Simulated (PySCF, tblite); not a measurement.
**C2H11GeN2P: geometry, infrared bands and NMR shifts**

Wanted: the infrared bands and NMR shifts of C2H11GeN2P (`C[CH2][Ge]([NH2])([NH2])[PH2]`), by calculation.

The runs use tblite 0.8.0 and PySCF 2.14.0, with density-fitted response routines of our own; the level of theory stands in each step. All values are computed, except where a source is named. Atoms are numbered from 0 throughout.

### Step 1. The starting structure

17 atoms, charge 0, multiplicity 1; geometry from: force field or distance geometry start.

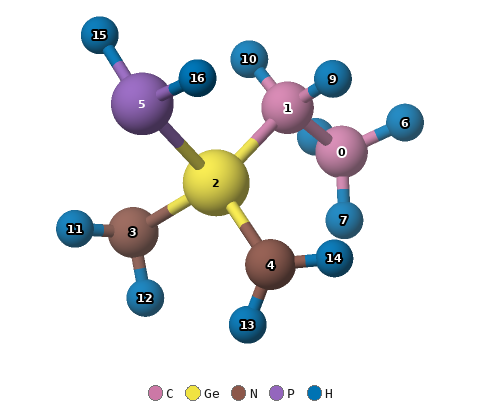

As it starts; carbon pink, germanium yellow, nitrogen brown, phosphorus purple, hydrogen blue, atoms numbered.

### Step 2. Relaxing the molecule with GFN2-xTB

Job settings and geometry (Å):

```
{"job": {"kind": "relax", "xc": "GFN2-xTB", "basis": "xTB"}, "charge": 0, "multiplicity": 1}
C      2.205400    -0.284300    -0.517900
C      1.134500     0.721800    -0.110400
Ge    -0.611300    -0.055400     0.086300
N     -1.300000    -0.681000    -1.554000
N     -0.759200    -1.369200     1.367400
P     -2.057100     1.619000     0.734200
H      3.123700    -0.046200     0.063300
H      1.890000    -1.326400    -0.380200
H      2.469000    -0.098700    -1.580900
H      1.450200     1.107700     0.894600
H      1.114100     1.529400    -0.871100
H     -2.298300    -0.356900    -1.644500
H     -1.386900    -1.735100    -1.488300
H     -1.227600    -2.233500     1.053700
H      0.054700    -1.485800     1.974000
H     -1.991800     2.736000    -0.158200
H     -1.816200     1.970600     2.122300
```

Run with:

```bash
> OMP_NUM_THREADS=1 python probes_run.py task.json out
```

The driver reads the jobs from task.json and runs them one after another.

What it wrote:

```text
step      E/eV     max force
  0    -547.78130    2.068
  1    -548.08350    1.931
  2    -548.40486    1.585
  3    -548.63303    1.128
  4    -548.79080    0.983
  5    -548.83629    0.493
  6    -548.86056    0.263
  7    -548.86753    0.241
  8    -548.87723    0.146
  9    -548.88027    0.114
 10    -548.88325    0.142
 11    -548.88675    0.185
 12    -548.89211    0.238
 13    -548.89730    0.236
 14    -548.90109    0.168
 15    -548.90356    0.111
 16    -548.90572    0.136
 17    -548.90842    0.210
 18    -548.91227    0.271
 19    -548.91706    0.265
 20    -548.92191    0.204
 21    -548.92630    0.143
 22    -548.93050    0.177
 23    -548.93490    0.228
 24    -548.93948    0.210
 25    -548.94339    0.163
 26    -548.94640    0.134
 27    -548.94961    0.180
 28    -548.95348    0.210
 29    -548.95716    0.180
 30    -548.95999    0.142
 31    -548.96204    0.156
 32    -548.96401    0.183
 33    -548.96648    0.181
 34    -548.96890    0.137
 35    -548.97075    0.157
 36    -548.97280    0.120
 37    -548.97528    0.173
 38    -548.97799    0.217
 39    -548.98317    0.242
 40    -548.98765    0.174
 41    -548.99146    0.151
 42    -548.99480    0.159
 43    -548.99774    0.195
 44    -548.99994    0.254
 45    -549.00281    0.129
 46    -549.00486    0.078
 47    -549.00607    0.093
 48    -549.00703    0.093
 49    -549.00809    0.060
 50    -549.00890    0.059
 51    -549.00953    0.058
 52    -549.01013    0.071
 53    -549.01073    0.068
 54    -549.01131    0.067
 55    -549.01186    0.074
 56    -549.01239    0.074
 57    -549.01285    0.055
 58    -549.01317    0.040
 59    -549.01344    0.044
 60    -549.01368    0.041
 61    -549.01394    0.047
 62    -549.01416    0.041
 63    -549.01444    0.046
 64    -549.01468    0.037
 65    -549.01493    0.034
 66    -549.01516    0.031
 67    -549.01538    0.031
 68    -549.01554    0.023
 69    -549.01563    0.020
 70    -549.01569    0.016
 71    -549.01575    0.019
 72    -549.01584    0.022
 73    -549.01594    0.023
 74    -549.01602    0.020
 75    -549.01609    0.017
 76    -549.01615    0.019
 77    -549.01622    0.019
 78    -549.01628    0.018
 79    -549.01633    0.017
 80    -549.01638    0.018
 81    -549.01645    0.021
 82    -549.01656    0.025
 83    -549.01670    0.025
 84    -549.01684    0.037
 85    -549.01698    0.044
 86    -549.01718    0.049
 87    -549.01759    0.070
 88    -549.01816    0.130
 89    -549.01864    0.107
 90    -549.01917    0.121
 91    -549.02019    0.108
 92    -549.02121    0.093
 93    -549.02262    0.374
 94    -549.02634    0.184
 95    -549.02923    0.154
 96    -549.01322    1.018
 97    -549.03238    0.094
 98    -549.03340    0.163
 99    -549.03490    0.245
100    -549.03584    0.247
101    -549.03831    0.294
102    -549.04157    0.299
103    -549.04396    0.303
104    -549.02463    1.092
105    -549.04550    0.167
106    -549.04620    0.154
107    -549.04335    0.552
108    -549.04821    0.069
109    -549.04913    0.086
110    -549.04896    0.399
111    -549.05109    0.095
112    -549.05180    0.092
113    -549.05363    0.184
114    -549.05450    0.093
115    -549.05535    0.095
116    -549.05634    0.141
117    -549.05750    0.111
118    -549.05845    0.081
119    -549.05781    0.220
120    -549.05923    0.097
121    -549.05946    0.050
122    -549.05978    0.037
123    -549.06004    0.048
124    -549.06032    0.043
125    -549.06048    0.040
126    -549.06080    0.043
127    -549.06127    0.065
128    -549.06169    0.075
129    -549.06227    0.062
130    -549.06289    0.117
131    -549.06325    0.068
132    -549.06425    0.055
133    -549.06488    0.056
134    -549.06609    0.074
135    -549.06706    0.076
136    -549.06802    0.085
137    -549.06870    0.067
138    -549.06921    0.105
139    -549.06990    0.077
140    -549.07087    0.092
141    -549.07179    0.121
142    -549.07286    0.116
143    -549.07480    0.114
144    -549.07554    0.217
145    -549.07601    0.237
146    -549.07814    0.095
147    -549.07977    0.127
148    -549.08278    0.223
149    -549.08505    0.178
150    -549.08763    0.314
151    -549.09023    0.150
152    -549.09214    0.126
153    -549.09459    0.317
154    -549.09676    0.087
155    -549.09782    0.149
156    -549.09923    0.138
157    -549.10002    0.083
158    -549.10107    0.086
159    -549.10169    0.077
160    -549.10237    0.074
161    -549.10294    0.058
162    -549.10351    0.056
163    -549.10402    0.076
164    -549.10457    0.053
165    -549.10511    0.047
166    -549.10556    0.045
167    -549.10594    0.049
168    -549.10625    0.038
169    -549.10652    0.034
170    -549.10683    0.039
171    -549.10715    0.042
172    -549.10750    0.048
173    -549.10787    0.054
174    -549.10829    0.047
175    -549.10864    0.042
176    -549.10886    0.043
177    -549.10900    0.040
178    -549.10916    0.032
179    -549.10935    0.033
180    -549.10951    0.026
181    -549.10960    0.015
182    -549.10964    0.015
183    -549.10967    0.009
```

Step by step: (not every step is listed)

| step | energy from step 0 (eV) | largest force (eV/Å) |
| --- | --- | --- |
| 0 | 0.0000 | 2.0681 |
| 1 | -0.3022 | 1.9313 |
| 2 | -0.6236 | 1.5849 |
| 3 | -0.8517 | 1.1283 |
| 4 | -1.0095 | 0.9830 |
| 5 | -1.0550 | 0.4928 |
| 6 | -1.0793 | 0.2626 |
| 7 | -1.0862 | 0.2409 |
| 8 | -1.0959 | 0.1464 |
| 25 | -1.1621 | 0.1630 |
| 42 | -1.2135 | 0.1587 |
| 59 | -1.2321 | 0.0440 |
| 76 | -1.2349 | 0.0192 |
| 93 | -1.2413 | 0.3738 |
| 110 | -1.2677 | 0.3988 |
| 127 | -1.2800 | 0.0650 |
| 144 | -1.2942 | 0.2172 |
| 161 | -1.3216 | 0.0582 |
| 178 | -1.3279 | 0.0323 |
| 179 | -1.3280 | 0.0331 |
| 180 | -1.3282 | 0.0257 |
| 181 | -1.3283 | 0.0148 |
| 182 | -1.3283 | 0.0149 |
| 183 | -1.3284 | 0.0092 |

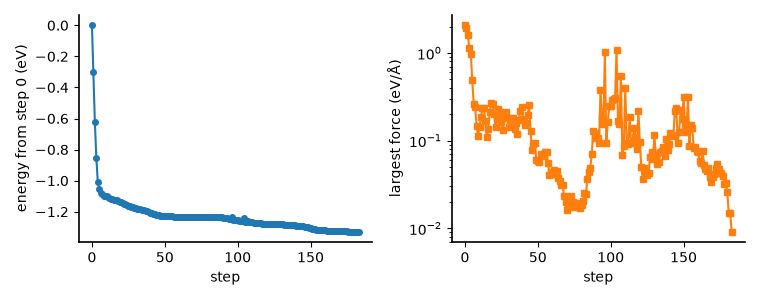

Energy and largest force along the relaxation.

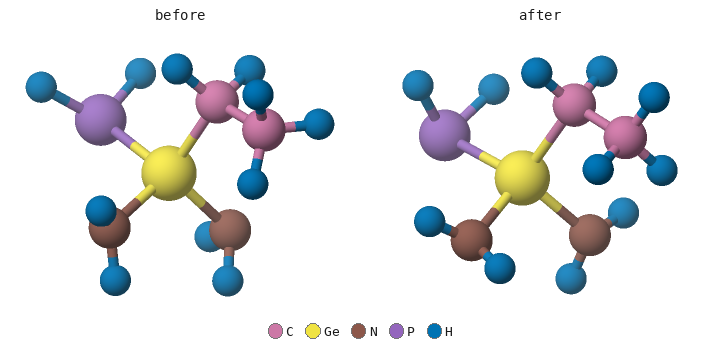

The geometry before (left) and after (right).

Distances of close pairs at the start and the end, largest changes first:

| bond | before (Å) | after (Å) | change (Å) |
| --- | --- | --- | --- |
| C1–Ge2 | 1.921 | 2.031 | +0.110 |
| P5–H16 | 1.452 | 1.386 | -0.066 |
| Ge2–N3 | 1.886 | 1.835 | -0.050 |
| N3–H12 | 1.060 | 1.011 | -0.049 |
| Ge2–P5 | 2.305 | 2.348 | +0.043 |
| P5–H15 | 1.431 | 1.388 | -0.043 |
| N3–H11 | 1.053 | 1.010 | -0.043 |
| C1–H9 | 1.122 | 1.091 | -0.031 |

The next job starts from the end point, and lists it.

### Step 3. Infrared spectrum with GFN2-xTB

Job settings and geometry (Å):

```
{"job": {"kind": "ir", "xc": "GFN2-xTB", "basis": "xTB"}, "charge": 0, "multiplicity": 1}
C      2.104338    -0.298061    -0.582527
C      1.135775     0.731997    -0.031022
Ge    -0.737882    -0.022097     0.182035
N     -1.132995    -0.787082    -1.438871
N     -0.881606    -1.477038     1.285308
P     -2.369559     1.485432     0.943646
H      3.091541     0.139620    -0.727739
H      2.199994    -1.139603     0.100730
H      1.747431    -0.677160    -1.536524
H      1.481098     1.096178     0.937892
H      1.085474     1.592009    -0.697989
H     -1.184538    -0.156802    -2.226859
H     -1.978089    -1.341074    -1.431322
H     -0.335789    -2.276131     0.996669
H     -0.717846    -1.320333     2.269229
H     -1.978205     2.452595     0.028292
H     -1.536141     2.009581     1.919142
```

What it wrote:

```text
mode    cm-1     km/mol
  1      37.0      0.11
  2      69.4      8.74
  3      83.9      3.94
  4     118.9      3.05
  5     136.3      1.88
  6     153.4     13.69
  7     173.6     21.26
  8     182.4     10.87
  9     218.6     13.96
 10     229.4      8.87
 11     255.1      6.12
 12     339.6     37.30
 13     490.2     11.62
 14     533.6    247.38
 15     548.2    247.02
 16     639.6     24.16
 17     655.2     51.35
 18     675.9     63.06
 19     687.8      1.93
 20     698.2     51.70
 21     756.4     96.36
 22     795.0     82.52
 23     957.6      4.30
 24    1000.2     16.55
 25    1071.7     11.93
 26    1136.9      9.75
 27    1234.4      2.33
 28    1242.5      5.69
 29    1410.6      0.39
 30    1466.9      0.79
 31    1491.2     47.19
 32    1496.4      2.06
 33    1500.3     13.77
 34    1500.6      1.88
 35    2262.6    127.07
 36    2335.2    150.57
 37    2956.4     46.71
 38    2978.4     28.35
 39    3000.0     71.37
 40    3020.2     43.01
 41    3040.2     23.97
 42    3425.0      2.12
 43    3430.4      0.35
 44    3451.2      2.79
 45    3459.8      4.24
```

Hardware: 1 thread of Arm Neoverse N1, shared host.

The strongest bands and the atoms that carry them (share of the mass-weighted mode):

| cm⁻¹ | km/mol | atoms |
| --- | --- | --- |
| 534 | 247.4 | N4 47 %, H14 17 %, H13 16 % |
| 548 | 247.0 | N3 58 %, Ge2 12 %, H12 11 % |
| 676 | 63.1 | H16 43 %, H12 15 %, H11 13 %, H15 12 % |
| 756 | 96.4 | H13 22 %, H14 20 %, H12 17 %, H11 11 % |
| 795 | 82.5 | H11 26 %, H12 22 %, H14 18 %, H13 16 % |
| 2263 | 127.1 | H15 60 %, H16 37 % |
| 2335 | 150.6 | H16 59 %, H15 37 % |
| 3000 | 71.4 | H6 89 % |

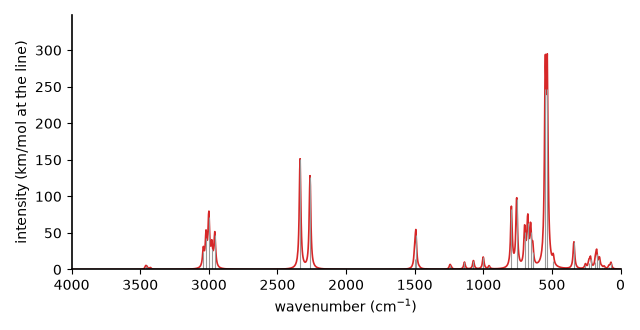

The infrared spectrum from these modes, unscaled. Lines are broadened to a width of 14 cm⁻¹ (Lorentzian).

### Step 4. NMR shieldings: PBE0/pcSseg-1

Same as in step 3 but for these lines:

```diff
@@ -1,2 +1,2 @@
-{"job": {"kind": "ir", "xc": "GFN2-xTB", "basis": "xTB"}, "charge": 0, "multiplicity": 1}
+{"job": {"kind": "nmr", "xc": "PBE0", "basis": "pcSseg-1"}, "charge": 0, "multiplicity": 1}
 C      2.104338    -0.298061    -0.582527
```

With the program's defaults for keys left out, this is: GIAO PBE0/pcSseg-1 NMR shielding, non-relativistic, gas phase.

What it wrote:

```text
coarse grid: 61624 points
cycle   1  E = -2609.7278849446  dE = -3.828e-01  |g| = 1.047e+00  |ddm| = 3.674e+00
cycle   2  E = -2609.6235455159  dE =  1.043e-01  |g| = 1.243e+00  |ddm| = 1.402e+00
cycle   3  E = -2609.8524242000  dE = -2.289e-01  |g| = 1.377e-01  |ddm| = 9.446e-01
cycle   4  E = -2609.8561840154  dE = -3.760e-03  |g| = 5.527e-02  |ddm| = 1.566e-01
cycle   5  E = -2609.8567456625  dE = -5.616e-04  |g| = 9.283e-03  |ddm| = 4.882e-02
cycle   6  E = -2609.8567667015  dE = -2.104e-05  |g| = 2.514e-03  |ddm| = 1.337e-02
cycle   7  E = -2609.8567682044  dE = -1.503e-06  |g| = 4.942e-04  |ddm| = 3.107e-03
final grid: 128456 points
cycle   8  E = -2609.8567594771  dE = -1.952e-08  |g| = 5.942e-04  |ddm| = 1.877e-03
cycle   9  E = -2609.8567594106  dE =  6.652e-08  |g| = 8.148e-04  |ddm| = 1.472e-03
cycle  10  E = -2609.8567595638  dE = -1.532e-07  |g| = 4.900e-05  |ddm| = 8.121e-04
cycle  11  E = -2609.8567595643  dE = -5.198e-10  |g| = 1.298e-05  |ddm| = 5.870e-05
converged SCF energy = -2609.8567595643

GIAO shielding tensors (ppm)
atom      isotropic    diamagn.    paramagn.     s11        s22        s33       span
  0 C      176.692     247.373     -70.680    169.184    173.699    187.194     18.011
  1 C      161.376     253.417     -92.041    147.282    155.926    180.919     33.637
  2 Ge    1245.385    2757.754   -1512.369   1201.071   1235.183   1299.900     98.829
  3 N      250.143     318.880     -68.738    209.656    258.344    282.428     72.773
  4 N      252.188     320.807     -68.620    212.042    268.952    275.569     63.526
  5 P      602.505     966.593    -364.088    546.324    623.387    637.803     91.479
  6 H       30.424      28.605       1.819     25.016     27.420     38.835     13.820
  7 H       30.683      31.178      -0.495     25.443     30.007     36.599     11.156
  8 H       30.230      30.889      -0.659     24.326     30.611     35.753     11.427
  9 H       30.768      33.031      -2.263     25.874     30.186     36.245     10.371
 10 H       30.645      33.186      -2.541     25.828     30.049     36.056     10.228
 11 H       32.094      32.821      -0.726     24.420     27.595     44.269     19.849
 12 H       31.558      31.373       0.186     23.588     27.411     43.676     20.088
 13 H       31.231      33.143      -1.912     23.352     26.830     43.511     20.158
 14 H       31.999      32.779      -0.781     23.955     27.425     44.616     20.660
 15 H       30.921      30.391       0.531     25.602     28.474     38.688     13.086
 16 H       30.665      30.464       0.202     25.038     28.327     38.631     13.593
```

Wall time 55 s (1 thread of Arm Neoverse N1, shared host); peak memory 0.99 GiB.

The references, computed at this level on geometries of the same kind, shield at (ppm): ¹H TMS 31.72, ¹³C TMS 186.9, ¹⁵N NH3 267.7, ³¹P H3PO4 318.4, ⁷³Ge GeMe4 1331. Their shielding less the atom's gives the shift. The references are single molecules in the gas phase, so shifts against H2O, NH3, PH3, H3PO4 or CFCl3 are not on the usual liquid scales and can be off by tens of ppm. Atoms listed in one row are averaged.

| atoms | environment | σ (ppm) | δ (ppm) |
| --- | --- | --- | --- |
| C1 | sp3 CH2 bonded to Ge | 161.4 | 25.5 |
| C0 | methyl carbon | 176.7 | 10.2 |
| H6, H7, H8 | hydrogen on a methyl carbon | 30.45 | 1.27 |
| H9, H10 | hydrogen on an sp3 CH2 bonded to Ge | 30.71 | 1.01 |
| H15, H16 | hydrogen on a phosphorus bonded to Ge | 30.79 | 0.92 |
| H11, H12, H13, H14 | hydrogen on a nitrogen bonded to Ge | 31.72 | 0.00 |
| Ge2 | germanium bonded to C, 2 N, P | 1245 | 86 |
| N3, N4 | nitrogen bonded to Ge, 2 H | 251.2 | 16.6 |
| P5 | phosphorus bonded to Ge, 2 H | 602.5 | -284.1 |

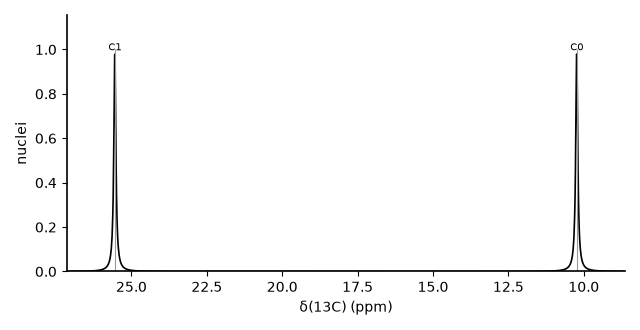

¹³C lines at the computed shifts, without couplings. Lines are broadened to a width of 0.08 ppm (Lorentzian).

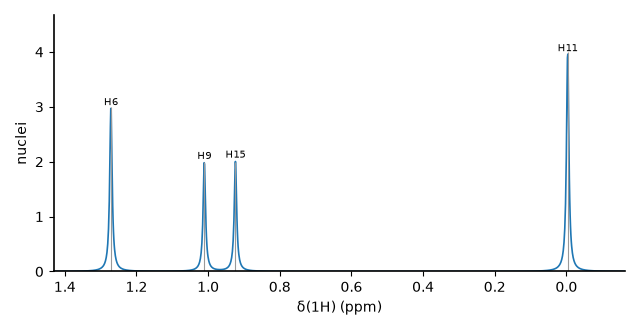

¹H lines at the computed shifts, without couplings. Lines are broadened to a width of 0.01 ppm (Lorentzian).

The run also stored atomic charges by several schemes (e):

| atoms | Mulliken | IAO | Hirshfeld | ESP fit |
| --- | --- | --- | --- | --- |
| C0 | -0.27 | -0.41 | -0.12 | 0.18 |
| C1 | -0.52 | -0.51 | -0.15 | -0.24 |
| Ge2 | 0.79 | 0.96 | 0.42 | 0.82 |
| N3, N4 | -0.67 | -0.81 | -0.33 | -0.96 |
| P5 | -0.07 | -0.12 | -0.04 | -0.35 |

Mulliken charges:

C0 -0.27; C1 -0.52; Ge2 0.79; N3 -0.67; N4 -0.67; P5 -0.07; H6 0.12; H7 0.10; H8 0.12; H9 0.13; H10 0.13; H11 0.18; H12 0.18; H13 0.18; H14 0.18; H15 0.04; H16 0.04

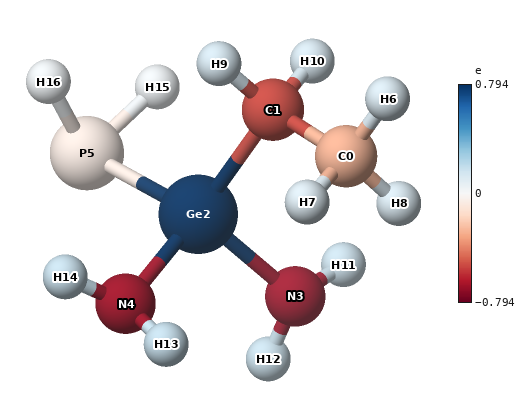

Mulliken charges, as colours on the atoms.

Mayer bond orders: C0–C1 1.04, C1–Ge2 0.87, Ge2–N3 0.92, Ge2–N4 0.95, Ge2–P5 1.00.

### Step 5. Results

```
                                                               quantity                       value
                              strongest single infrared mode (GFN2-xTB)        534 cm⁻¹, 247 km/mol
                                           zero-point energy (GFN2-xTB)               82.0 kcal/mol
                                 ¹³C shifts against TMS (PBE0/pcSseg-1)              25.5, 10.2 ppm
 ¹H shifts against TMS (PBE0/pcSseg-1, means over atoms taken as alike)  1.27, 1.01, 0.92, 0.00 ppm
                              ⁷³Ge shifts against GeMe4 (PBE0/pcSseg-1)                      86 ppm
¹⁵N shifts against NH3 (PBE0/pcSseg-1, means over atoms taken as alike)                    16.6 ppm
                               ³¹P shifts against H3PO4 (PBE0/pcSseg-1)                  -284.1 ppm
```

In words: The optimisation took 183 steps and gained 1.328 eV; among the close pairs (by a distance rule), C1–Ge2 changed most, from 1.921 to 2.031 Å. All 45 modes are real, so the xTB geometry is a minimum. The strongest single mode, at 534 cm⁻¹, has its largest shares on N4, H14 and H13 (the list is cut at 3 atoms). Unscaled tight-binding wavenumbers are off by several per cent, some by more. Its intensities can rank the bands wrongly. At PBE0/pcSseg-1: Shielding is most anisotropic at Ge2 (span 99 ppm, paramagnetic term -1512 ppm). Spin-orbit coupling is left out, which matters for shieldings and couplings at and beside the heavy atoms.
